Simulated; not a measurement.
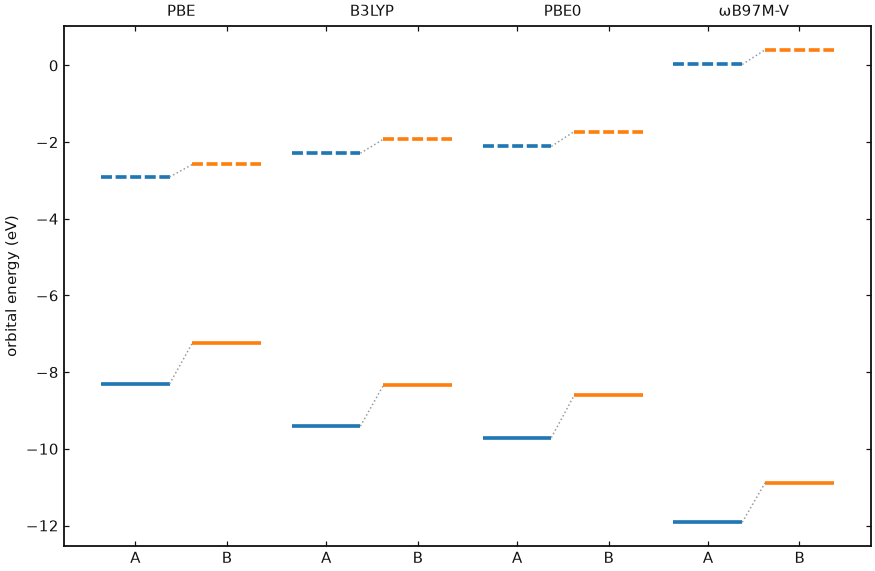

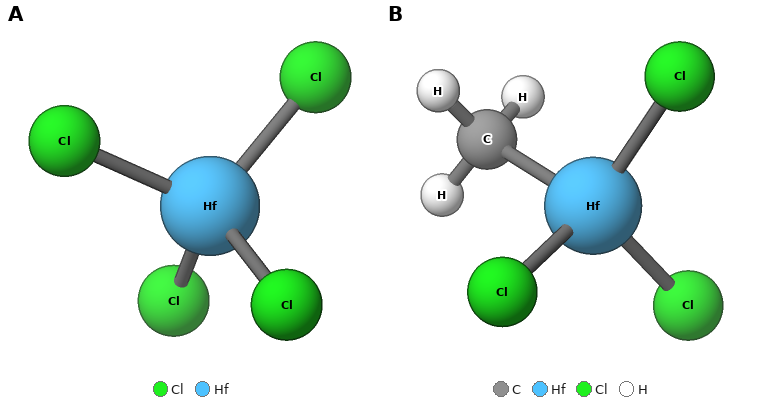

One change: A, HfCl₄ (SMILES [Cl][Hf]([Cl])([Cl])[Cl]), becomes B, CH₃Cl₃Hf (SMILES [CH3][Hf]([Cl])([Cl])[Cl]). Cl on Hf is replaced by CH₃. HOMO (solid) and LUMO (dashed) computed in def2-TZVPP at PBE0-D4/def2-TZVP geometries, both minima by their frequencies, gas phase. Empty levels above zero depend strongly on the basis.

Q: What does the change do to HOMO and LUMO?

A: PBE: the HOMO rises by 1.07 eV, the LUMO rises by 0.33 eV, and the separation goes from 5.40 to 4.66 eV. B3LYP: the HOMO rises by 1.06 eV, the LUMO rises by 0.37 eV, and the separation goes from 7.12 to 6.42 eV. PBE0: the HOMO rises by 1.11 eV, the LUMO rises by 0.39 eV, and the separation goes from 7.60 to 6.88 eV. ωB97M-V: the HOMO rises by 1.03 eV, the LUMO rises by 0.38 eV, and the separation goes from 11.94 to 11.30 eV.

Q: Do the functionals agree on the effect?

A: They agree on the direction for both levels; the HOMO shift lies between 1.03 and 1.11 eV and the LUMO shift between 0.33 and 0.39 eV, while the separations themselves differ by up to 6.6 eV between functionals.

Note: core potentials past krypton; spin-orbit coupling is left out, and with Hf it can shift these values.
